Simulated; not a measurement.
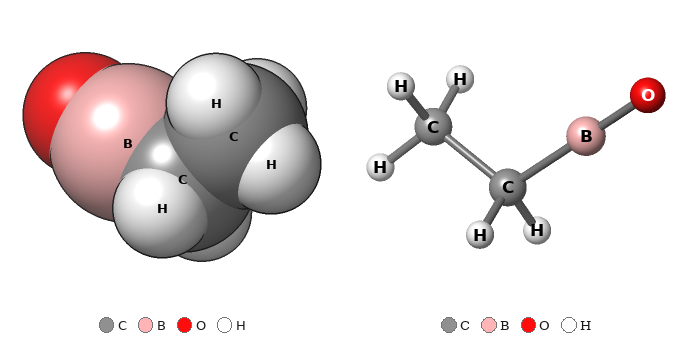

Both panels show the same species.

The computed structure is the end point of a PBE-D4/def2-SVP optimisation. No frequency run is at hand to confirm it as a minimum.

Count the atoms of each element.

Answer. C2H5BO, 9 atoms: 2 carbon, 5 hydrogen, 1 boron and 1 oxygen.

Count the bonded pairs by element.

Answer. 5 C–H, 1 C–C, 1 C–B, 1 B–O. Sticks follow a distance rule.

Timing: a run of the calculation behind this (9 atoms in its input) took 8.5 s on 2 threads of Intel Xeon Platinum 8223CL. The host was shared, and the program was a development build.
